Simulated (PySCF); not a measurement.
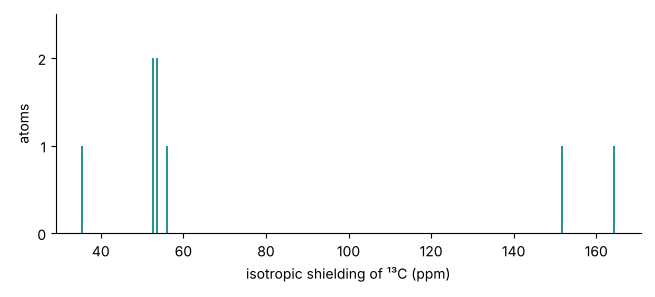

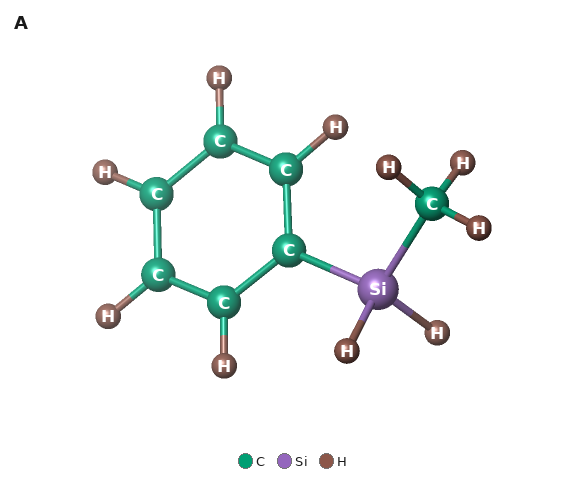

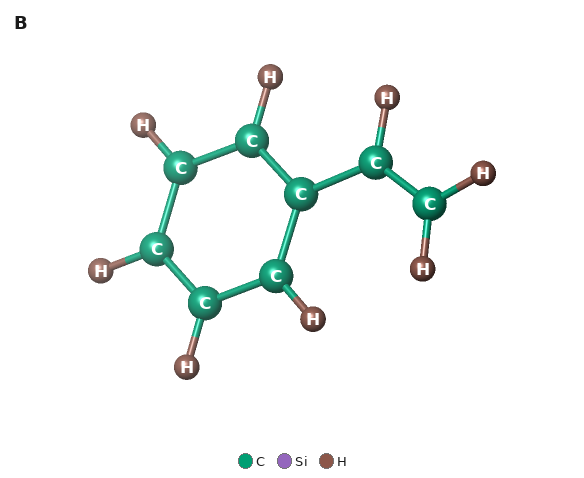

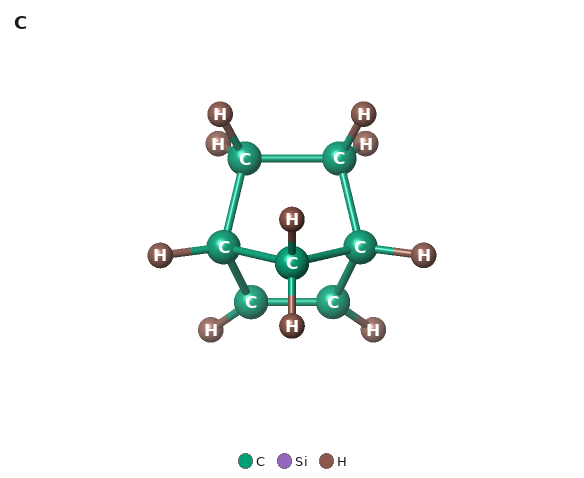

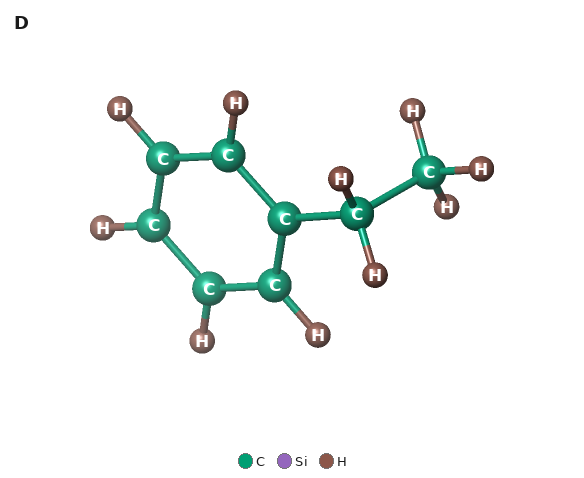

The sticks are computed shieldings of one of the molecules, for one fixed geometry (GFN2-xTB) with near-equal lines merged to their mean. Low shielding means a high chemical shift. Method: GIAO PBE0/pcSseg-1 NMR shielding, non-relativistic, gas phase (PySCF 2.14.0).

Which molecule gives this pattern?

Answer. D, `CCc1ccccc1`. Its 8 C atoms give lines at 35.5, 52.7 (2 atoms), 53.6 (2 atoms), 55.9, 151.6, 164.3 ppm.

Time and hardware: 4 timed runs behind this (PBE0/pcSseg-1 NMR shielding; inputs of 16 to 18 atoms) needed 17 to 21 s of wall time each, on one thread of Intel Xeon at 2.3 GHz (where recorded). Some hosts were shared with other jobs.
